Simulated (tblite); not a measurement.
## C5H10BClS: molecular dynamics (part 1 of 3)

- system: C5H10BClS, SMILES C#CC[S@+](C)[B@@H-](C)Cl
- method: GFN2-xTB Langevin dynamics, gas phase (tblite 0.8.0)

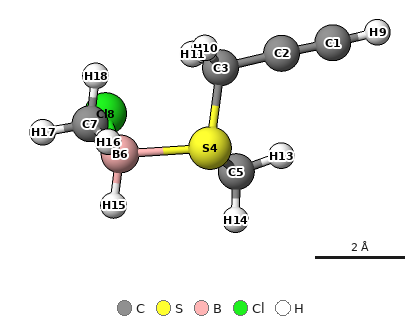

Fig. 1: The structure as given in the input (ball-and-stick view, seen at a tilt; atoms are numbered from 1 in the order of the input). Bond lengths as drawn: B–C 1.61 Å, B–Cl 1.83 Å, B–H 1.18 Å, B–S 2.06 Å, C–C 1.20 to 1.44 Å, C–H 1.05 to 1.09 Å and C–S 1.81 to 1.84 Å.

The input:
```
{"job": {"kind": "md", "xc": "GFN2-xTB", "basis": "xTB", "temperature": 300, "steps": 2000, "every": 50}, "charge": 0, "multiplicity": 1}
C      3.571575     0.420476     0.065722
C      2.434730     0.336476    -0.301645
C      1.059720     0.226749    -0.701201
S     -0.078718     0.591348     0.700140
C      0.440064    -0.732670     1.824381
B     -1.825867    -0.201717    -0.036183
C     -2.283371     0.755805    -1.241913
Cl    -1.388222    -1.896362    -0.585186
H      4.575754     0.494388     0.359495
H      0.821606     0.960794    -1.471628
H      0.816206    -0.780725    -1.049539
H      0.203726    -1.690414     1.366240
H      1.506020    -0.631921     2.004443
H     -0.115109    -0.606474     2.748340
H     -2.507072    -0.223663     0.930143
H     -2.299548     1.801353    -0.937047
H     -3.293089     0.506179    -1.563788
H     -1.647164     0.676695    -2.122431
```

The first line tells a small driver script what to run in tblite; the rest is the geometry in Å.

Machine: 1 CPU thread, shared host.

Command:
```bash
OMP_NUM_THREADS=1 python <driver script> task.json out
```

What the program printed:
```
t/fs     T/K      E/eV
    0.0   254.5   -674.58619
   25.0   143.1   -674.21961
   50.0   155.9   -674.07445
   75.0   180.2   -674.14864
  100.0   152.7   -673.99090
  125.0   287.3   -674.09518
  150.0   142.4   -673.79352
  175.0   253.1   -673.95198
  200.0   378.1   -674.07154
  225.0   300.1   -674.10283
  250.0   243.4   -673.77381
  275.0   280.6   -673.66462
  300.0   303.3   -673.48089
  325.0   436.6   -673.87482
  350.0   369.9   -673.55191
  375.0   412.8   -673.72257
  400.0   516.9   -673.88877
  425.0   389.0   -673.60693
  450.0   343.6   -673.69571
  475.0   306.3   -673.65024
  500.0   495.4   -673.93191
  525.0   448.6   -673.68273
  550.0   308.7   -673.66767
  575.0   342.6   -673.76711
  600.0   360.3   -673.82647
  625.0   378.5   -673.73725
  650.0   291.4   -673.25688
  675.0   436.5   -673.79656
  700.0   513.3   -673.54614
  725.0   534.9   -673.94591
  750.0   313.7   -673.54625
  775.0   465.1   -673.95276
  800.0   360.7   -673.65652
  825.0   494.6   -673.89063
  850.0   321.1   -673.54523
  875.0   359.3   -673.68627
  900.0   318.6   -673.70498
  925.0   328.4   -673.49766
  950.0   338.7   -673.70044
  975.0   346.5   -673.92113
 1000.0   295.7   -673.91295
```

Trajectory as extended XYZ (Å, eV, eV/Å), 41 frames, from step=0 to step=40:
```
18
Properties=species:S:1:pos:R:3:forces:R:3 step=0 time_fs=0.0 energy=-674.58619 temperature=254.5
C     3.5716    0.4205    0.0657   -0.0072  -0.0036   0.0038
C     2.4347    0.3365   -0.3016    0.0051  -0.0040  -0.0014
C     1.0597    0.2267   -0.7012    0.0018   0.0015  -0.0036
S    -0.0787    0.5913    0.7001    0.0002   0.0000   0.0069
C     0.4401   -0.7327    1.8244    0.0009   0.0030   0.0032
B    -1.8259   -0.2017   -0.0362   -0.0008  -0.0001  -0.0021
C    -2.2834    0.7558   -1.2419   -0.0016   0.0021  -0.0011
Cl   -1.3882   -1.8964   -0.5852   -0.0009  -0.0005  -0.0072
H     4.5758    0.4944    0.3595    0.0025   0.0004  -0.0061
H     0.8216    0.9608   -1.4716    0.0019  -0.0010  -0.0002
H     0.8162   -0.7807   -1.0495   -0.0008   0.0018   0.0037
H     0.2037   -1.6904    1.3662    0.0018   0.0063   0.0057
H     1.5060   -0.6319    2.0044   -0.0065   0.0011   0.0016
H    -0.1151   -0.6065    2.7483    0.0057  -0.0021  -0.0057
H    -2.5071   -0.2237    0.9301   -0.0020  -0.0042  -0.0014
H    -2.2995    1.8014   -0.9370   -0.0033   0.0026   0.0015
H    -3.2931    0.5062   -1.5638    0.0040  -0.0027  -0.0018
H    -1.6472    0.6767   -2.1224   -0.0011  -0.0004   0.0040
18
Properties=species:S:1:pos:R:3:forces:R:3 step=1 time_fs=25.0 energy=-674.21961 temperature=143.1
C     3.5856    0.3453    0.1163    2.1719   0.2883   0.5805
C     2.4770    0.3035   -0.2857   -2.0619  -0.2948  -0.1531
C     1.0825    0.2731   -0.6134   -0.1100  -0.5610  -1.3852
S    -0.0771    0.6303    0.7404   -0.0501   0.3050  -0.5183
C     0.4456   -0.7486    1.7488   -0.2367   0.2643   1.2591
B    -1.8132   -0.1780   -0.1476    0.1053  -0.2812   0.9277
C    -2.3530    0.7473   -1.2934   -0.6292   1.7033   0.1343
Cl   -1.3899   -1.9139   -0.5826    0.1082   0.2403  -0.3435
H     4.6016    0.5054    0.3295   -0.0014  -0.1732   0.0567
H     0.9789    1.0155   -1.3987   -0.4248   0.4723  -0.0340
H     0.7324   -0.6772   -1.0956    0.4455   0.3326   0.6200
H     0.1880   -1.6497    1.2272    0.1340  -0.4858  -0.1411
H     1.4992   -0.6236    1.9748    0.0998  -0.1879  -0.2167
H    -0.0937   -0.7030    2.7087    0.0487  -0.0210  -0.4062
H    -2.4496   -0.2212    0.8266   -0.4058   0.0850   0.4601
H    -2.3743    1.8593   -1.1211    0.6444  -0.8954   0.2847
H    -3.4160    0.6036   -1.4423   -0.2322  -0.6377  -0.1608
H    -1.8630    0.6027   -2.2212    0.3943  -0.1532  -0.9642
18
Properties=species:S:1:pos:R:3:forces:R:3 step=2 time_fs=50.0 energy=-674.07445 temperature=155.9
C     3.6053    0.3317    0.2704   -1.9530  -0.3618  -0.7200
C     2.4741    0.2511   -0.1605    1.0688   0.4504   0.3071
C     1.1296    0.3740   -0.6666   -0.3195  -0.8298  -0.4663
S    -0.0791    0.6324    0.7414    0.2734  -0.3998  -0.5189
C     0.4161   -0.8614    1.6831    1.7229   1.2966  -0.0661
B    -1.9085   -0.1817   -0.0493    0.7554   0.0614  -1.9144
C    -2.3431    0.7206   -1.3580    0.3017   0.4433   0.3039
Cl   -1.3750   -1.8669   -0.6380   -0.2638   0.2976   0.2413
H     4.5628    0.1538    0.6201    0.5669   0.0695   0.2075
H     1.0458    1.1573   -1.4373   -0.0737  -0.0041   0.6051
H     0.7957   -0.5827   -1.1614    0.2907   0.6348   0.5205
H     0.3466   -1.6910    0.9979    0.4069  -0.2291   0.0720
H     1.3984   -0.6538    2.2123   -0.8261  -0.4450  -1.1618
H    -0.2674   -0.9541    2.4600   -1.4526  -0.2728   1.1813
H    -2.5304   -0.1598    0.9106   -0.5075  -0.1077   0.5678
H    -2.1121    1.7692   -1.1859    0.7857   0.1915   0.0115
H    -3.4034    0.8530   -1.4782   -0.7179  -0.8125  -0.0014
H    -1.9442    0.4321   -2.3520   -0.0582   0.0176   0.8310
18
Properties=species:S:1:pos:R:3:forces:R:3 step=3 time_fs=75.0 energy=-674.14864 temperature=180.2
C     3.5365    0.1845    0.4504   -0.4565   0.6633  -0.4937
C     2.4820    0.4040   -0.1014    0.8112  -0.6401   0.4054
C     1.1497    0.4202   -0.6413   -0.2117  -0.4617  -0.8798
S    -0.0831    0.5687    0.6924   -0.6682  -0.1946   0.1935
C     0.4192   -0.8662    1.6794   -0.7227  -0.4056  -0.8039
B    -1.8666   -0.2277   -0.0863   -0.0492   1.0370  -1.4139
C    -2.2647    0.7616   -1.3734   -0.9089  -0.7208  -0.3651
Cl   -1.4031   -1.8343   -0.6645    0.1778  -0.6424  -0.1886
H     4.5275    0.2818    0.8197   -0.4325  -0.2400  -0.0816
H     0.9902    1.3293   -1.2094    0.0968   0.2953  -0.2396
H     0.9003   -0.4398   -1.3354    0.3093   0.5609   0.9584
H     0.5310   -1.7488    1.0030    0.0957   0.7673   0.6988
H     1.2732   -0.5043    2.1788    1.2623  -0.2446   0.4237
H    -0.3452   -1.0457    2.4183   -0.3350  -0.1387   0.0471
H    -2.5715   -0.2728    0.8410   -0.1165   0.1795   0.3039
H    -1.9922    1.7877   -1.2624    0.6829   0.6172   0.2806
H    -3.3712    0.8731   -1.5147    0.7216  -0.6297   0.1802
H    -1.8659    0.4113   -2.3622   -0.2564   0.1977   0.9747
18
Properties=species:S:1:pos:R:3:forces:R:3 step=4 time_fs=100.0 energy=-673.99090 temperature=152.7
C     3.4094    0.1591    0.5711   -0.9502   0.1726  -0.7898
C     2.4550    0.4162   -0.1130    0.1286  -0.2789   0.1600
C     1.1366    0.5048   -0.6788    0.2209   0.0893  -0.0812
S    -0.0805    0.5368    0.6818   -0.3678   0.8973   0.1484
C     0.5093   -0.8219    1.7406   -2.5722   1.1777   0.8295
B    -1.7951   -0.1642   -0.2066   -0.4043  -0.5874   1.8189
C    -2.2417    0.8037   -1.3281   -1.3126   1.8336  -1.2429
Cl   -1.4079   -1.8825   -0.6896    0.1159   0.0440  -0.2209
H     4.2756   -0.1464    1.0279    0.9113  -0.0219   0.4631
H     0.9661    1.3491   -1.3393    0.0656   0.4347   0.2738
H     0.8882   -0.3586   -1.2657    0.0731  -0.8081  -0.2716
H     0.5205   -1.6652    1.1366    0.5439  -1.5621  -0.8883
H     1.4030   -0.4713    2.1846    0.6651  -0.1627   0.4546
H    -0.3605   -0.9610    2.4602    1.2562   0.2548  -0.5042
H    -2.4750   -0.1671    0.7827    0.0504  -0.0947  -0.1248
H    -1.9668    1.8855   -1.2262   -0.0205  -0.9085   0.2274
H    -3.3360    0.8536   -1.5952    0.7370  -0.2838   0.9198
H    -1.8557    0.4810   -2.2577    0.8595  -0.1960  -1.1719
18
Properties=species:S:1:pos:R:3:forces:R:3 step=5 time_fs=125.0 energy=-674.09518 temperature=287.3
C     3.3590    0.1756    0.6272    1.8602   0.1118   1.3739
C     2.3995    0.2822   -0.0439   -2.5332   0.6720  -1.9644
C     1.1027    0.4401   -0.6828    0.7569   0.3499   0.4356
S    -0.0954    0.5905    0.6928   -0.3475  -0.1430  -0.1420
C     0.4535   -0.7827    1.7267   -1.0065  -0.0650   0.6930
B    -1.7445   -0.1609   -0.1988   -0.7466  -0.3513   0.3469
C    -2.1356    0.8822   -1.3679   -0.4980   0.2166   0.7232
Cl   -1.3801   -1.9273   -0.7373    0.1014   0.6327   0.1010
H     4.1729    0.2729    1.2660    0.5150  -0.2899   0.0973
H     0.9823    1.3566   -1.2529    0.3515   0.3426   0.0921
H     0.8762   -0.3460   -1.3634   -0.3613  -1.0058  -0.1864
H     0.3159   -1.6997    1.1727    0.7219  -0.1940  -0.4532
H     1.4514   -0.5344    2.1194   -0.6776  -0.5023  -0.1272
H    -0.3435   -0.9073    2.4890    0.7302   0.5328   0.0736
H    -2.5603   -0.1763    0.7042    0.5352  -0.0660  -0.3469
H    -1.8662    1.8937   -1.0034   -0.0439  -0.4354  -0.6290
H    -3.2188    0.8882   -1.5010   -0.0424   0.0500   0.1921
H    -1.7800    0.6688   -2.3563    0.6844   0.1445  -0.2795
18
Properties=species:S:1:pos:R:3:forces:R:3 step=6 time_fs=150.0 energy=-673.79352 temperature=142.4
C     3.4007    0.2723    0.6510   -0.8442  -0.4393  -1.1444
C     2.4089    0.2280   -0.0502    1.3900   0.9382   0.9589
C     1.1149    0.3452   -0.6577    0.1874  -1.6183   0.0457
S    -0.1412    0.6567    0.6913    0.4753  -1.9974   0.0327
C     0.3663   -0.7955    1.7395    1.0716  -0.1155  -0.6518
B    -1.7953   -0.2383   -0.1485   -0.2541   0.6920  -1.1442
C    -2.0744    0.9250   -1.4155    0.1536  -2.2542   0.6569
Cl   -1.3591   -1.9311   -0.7505    0.1079   0.4781   0.0260
H     4.3584    0.0528    1.0351   -0.1865   0.2002   0.0928
H     0.9658    1.1237   -1.3777    0.2322   0.5085  -0.2291
H     1.0354   -0.6589   -1.1864   -0.8380   0.9219   0.6348
H     0.1696   -1.7760    1.2177    0.7019   1.1970  -0.0168
H     1.4383   -0.5917    2.0604   -1.3947  -0.5878  -0.5299
H    -0.2641   -0.8725    2.5829   -0.6115   0.4953   0.9949
H    -2.4950   -0.3728    0.8188    0.0165   0.4144  -0.5657
H    -1.6736    1.8167   -1.0130    0.3083   1.0991  -0.0176
H    -3.1218    1.0769   -1.6149   -0.2722  -0.0449  -0.0118
H    -1.5876    0.6716   -2.3843   -0.2435   0.1129   0.8687
18
Properties=species:S:1:pos:R:3:forces:R:3 step=7 time_fs=175.0 energy=-673.95198 temperature=253.1
C     3.4542    0.2458    0.5736   -1.5109   0.0754  -0.6972
C     2.3873    0.2773    0.0186   -0.1537   0.1529  -0.5885
C     1.0637    0.2757   -0.6280    1.3304  -0.8554  -0.7631
S    -0.1248    0.5528    0.6950   -0.5401   1.1116  -0.1418
C     0.2569   -0.7492    1.7929   -0.6530  -2.5585  -0.7603
B    -1.6938   -0.0956   -0.1779   -0.3332  -1.0178   0.2763
C    -2.0114    0.8447   -1.3743   -1.1424  -1.1924  -2.1038
Cl   -1.3599   -1.8483   -0.7789    0.1730   0.0145   0.0732
H     4.3264    0.2599    1.1123    0.9010  -0.0357   0.4175
H     0.8991    1.0962   -1.3553    0.3851  -0.3041   0.4792
H     0.9206   -0.7079   -1.1989   -0.1123   1.0462   0.9684
H     0.0894   -1.7581    1.2983    0.3778   1.0511   0.1527
H     1.2528   -0.6384    2.0932    1.3425  -0.0112   0.6114
H    -0.4244   -0.7738    2.6038   -0.5247   0.4358   0.8711
H    -2.5786   -0.1576    0.5737   -0.1362  -0.0067   0.7724
H    -1.7931    1.8714   -1.2360   -0.2309   0.9456   0.2029
H    -3.1187    0.6481   -1.5677    1.3469   0.8423  -0.2236
H    -1.4611    0.5275   -2.2943   -0.5193   0.3065   0.4531
18
Properties=species:S:1:pos:R:3:forces:R:3 step=8 time_fs=200.0 energy=-674.07154 temperature=378.1
C     3.5129    0.2348    0.4924   -0.3139  -0.0185  -0.1990
C     2.3954    0.3301    0.0367    1.6461  -0.6303  -0.2165
C     1.1095    0.2792   -0.6172    0.5031  -0.2545   1.9371
S    -0.0766    0.5548    0.7797   -0.8545   0.0142  -0.1747
C     0.1984   -0.9185    1.8940   -1.5325   0.5897  -1.0981
B    -1.7921   -0.0946   -0.2569   -0.1627  -0.0749  -0.4192
C    -2.1476    0.8262   -1.5493    2.9850   1.1239   1.1417
Cl   -1.3409   -1.7948   -0.7814    0.0097  -0.0735  -0.0043
H     4.5164    0.1501    0.8795   -1.0329   0.2191  -0.2482
H     1.0473    0.9850   -1.4016   -0.3565   1.0098  -0.4438
H     0.8035   -0.6790   -0.9752    0.2106  -0.9176  -0.3584
H     0.1521   -1.8187    1.3048    0.1786  -0.2238  -0.3315
H     1.1292   -0.7822    2.3663    0.7158   0.1042   0.6904
H    -0.7009   -0.9261    2.5288    0.6787   0.2085   0.0621
H    -2.5843   -0.1068    0.5865   -0.3523  -0.0648   0.5372
H    -2.2362    1.8915   -1.2426   -0.4770  -0.6665  -0.2404
H    -2.9751    0.4773   -2.0901   -0.8680  -0.1947  -0.5888
H    -1.2237    0.8392   -2.1857   -0.9772  -0.1503  -0.0457
18
Properties=species:S:1:pos:R:3:forces:R:3 step=9 time_fs=225.0 energy=-674.10283 temperature=300.1
C     3.6235    0.1978    0.4539    0.0771   0.0130   0.1722
C     2.5459    0.2943   -0.0447   -0.6417  -0.3538   0.5211
C     1.1873    0.3102   -0.4388   -1.0018   1.9953  -0.9608
S    -0.1483    0.5569    0.8444    0.1833   0.2097  -0.5564
C     0.1570   -0.9528    1.7728   -0.0520   1.6314   1.5521
B    -1.9278   -0.1307   -0.3149    1.0049   0.5075  -0.7609
C    -2.0819    0.8412   -1.6140   -1.2923  -0.3346   0.9120
Cl   -1.3553   -1.7764   -0.7710   -0.3207  -0.1171  -0.0238
H     4.5566    0.1745    0.8875    0.8502  -0.0160   0.1552
H     1.0428    1.2222   -1.0817    0.0631  -0.5508   0.3651
H     0.8482   -0.5198   -1.0163    0.0274  -0.8747  -0.2952
H     0.1828   -1.7479    1.1110   -0.2698  -1.5882  -1.0492
H     1.1490   -0.7990    2.1894   -0.0907  -0.1699   0.4507
H    -0.6482   -1.0038    2.5291    0.6542  -0.2171  -0.3437
H    -2.6988   -0.0032    0.5318   -0.4055  -0.3192   0.4509
H    -2.7383    1.6935   -1.3486    0.5958  -0.2269  -0.2105
H    -2.6771    0.2584   -2.3427    0.6429   0.4124  -0.0014
H    -1.1513    1.2004   -2.0180   -0.0245  -0.0012  -0.3775
18
Properties=species:S:1:pos:R:3:forces:R:3 step=10 time_fs=250.0 energy=-673.77381 temperature=243.4
C     3.7106    0.1855    0.3625    0.5133  -0.0305  -0.2978
C     2.5739    0.3161   -0.0007   -0.3188   0.2631   0.1493
C     1.2177    0.4277   -0.4251   -1.8971   0.7452  -1.5435
S    -0.2125    0.5410    0.8584    1.2243  -0.7124  -0.6928
C     0.1853   -1.0108    1.8014    0.1725   0.6003  -1.2903
B    -1.8900   -0.1620   -0.3566   -0.0982   0.7572   0.4937
C    -2.0881    0.9089   -1.5611   -2.5804  -1.8785  -0.6113
Cl   -1.3660   -1.7982   -0.7670    0.0925  -0.4039  -0.5851
H     4.7666    0.0762    0.4510   -0.6122   0.0499   0.2230
H     0.9532    1.3358   -1.0947    0.9392  -0.8883   1.2081
H     0.9529   -0.4126   -1.1112    0.1357   0.0928   0.7664
H    -0.0047   -1.8779    1.1151   -0.0684   0.7273   0.8646
H     1.2645   -0.9292    1.9991   -0.6251  -0.1215   0.3982
H    -0.5006   -0.8757    2.6282    0.3676  -0.6688   0.2607
H    -2.7186   -0.1990    0.4912    0.0196   0.1140   0.0045
H    -2.9630    1.5685   -1.4350    0.8295   0.3038   0.6691
H    -2.5714    0.2952   -2.4102    1.4753   0.6507   0.5833
H    -1.2167    1.4345   -1.8461    0.4308   0.3997  -0.6001
18
Properties=species:S:1:pos:R:3:forces:R:3 step=11 time_fs=275.0 energy=-673.66462 temperature=280.6
C     3.6944    0.1886    0.1816   -2.2148   0.3177   0.5744
C     2.4840    0.3278    0.1439    1.6544   0.3553  -0.2854
C     1.1318    0.4883   -0.3447    0.9693   0.5352  -1.7565
S    -0.1875    0.4751    0.8233   -0.9256   1.1663   0.2512
C     0.1602   -0.9299    1.8862   -0.0264  -0.5273  -1.6742
B    -1.7492   -0.0928   -0.2894   -1.0347  -1.0433   0.7168
C    -2.0658    0.9830   -1.4533   -0.8390   0.5968   1.2740
Cl   -1.3721   -1.8684   -0.8746    0.1738   0.6647   0.0272
H     4.6440    0.1337    0.6100    0.3823  -0.1380  -0.1669
H     0.9491    1.4299   -0.9370    0.6149  -0.3807   0.7332
H     1.0240   -0.2739   -1.1015   -0.4663  -0.7828  -0.1907
H    -0.2559   -1.8020    1.3072    0.0904   0.5269   1.1456
H     1.2480   -1.0072    1.8586   -0.1668  -0.0491   0.7236
H    -0.3264   -0.5637    2.7787    0.2415  -0.9488   0.4115
H    -2.5510   -0.2333    0.6361    0.3115   0.2360  -0.7579
H    -2.8700    1.6883   -1.1071    1.0092  -0.2528   0.1018
H    -2.5504    0.6167   -2.3420    0.6442  -0.4662  -0.4516
H    -1.1434    1.5352   -1.6174   -0.4178   0.1901  -0.6763
18
Properties=species:S:1:pos:R:3:forces:R:3 step=12 time_fs=300.0 energy=-673.48089 temperature=303.3
C     3.6653    0.1647    0.2299    0.6615  -0.0039  -0.0958
C     2.4797    0.2737    0.1361   -1.1268   0.1523  -0.8979
C     1.1456    0.4263   -0.4378    0.2567  -0.1759   0.0125
S    -0.2591    0.5098    0.7964    1.0319  -0.5695   0.2563
C     0.1992   -0.8854    1.9997   -1.6579   1.9704  -2.0381
B    -1.7488   -0.1577   -0.2576   -1.3201  -2.0123   1.1746
C    -2.0033    1.0001   -1.2627    0.8978  -0.4665  -1.9233
Cl   -1.3449   -1.8534   -0.9540    0.4702   0.2791  -0.0976
H     4.7168    0.1117    0.2268   -0.1317  -0.0749   0.4142
H     1.0811    1.4009   -0.9151    0.1279   0.2826   0.0489
H     1.0210   -0.3094   -1.2667   -0.3156   0.0264   0.9351
H    -0.3695   -1.6700    1.6212   -1.0850  -1.4927  -0.0978
H     1.1849   -1.0653    1.8020    2.4951  -0.2427   0.2984
H    -0.1437   -0.4193    2.8670    0.0119  -0.0610   1.6111
H    -2.7201   -0.4631    0.5211    1.1807   0.8283  -0.5694
H    -2.5397    1.7050   -0.7498   -1.1691   2.1314   1.2936
H    -2.6706    0.7352   -2.0828    0.3581  -0.1672  -0.2688
H    -1.0864    1.4907   -1.6572   -0.6855  -0.4039  -0.0562
```

Cost: the tblite run behind this (18 atoms in its input) needed 61 s on one thread (processor not recorded).
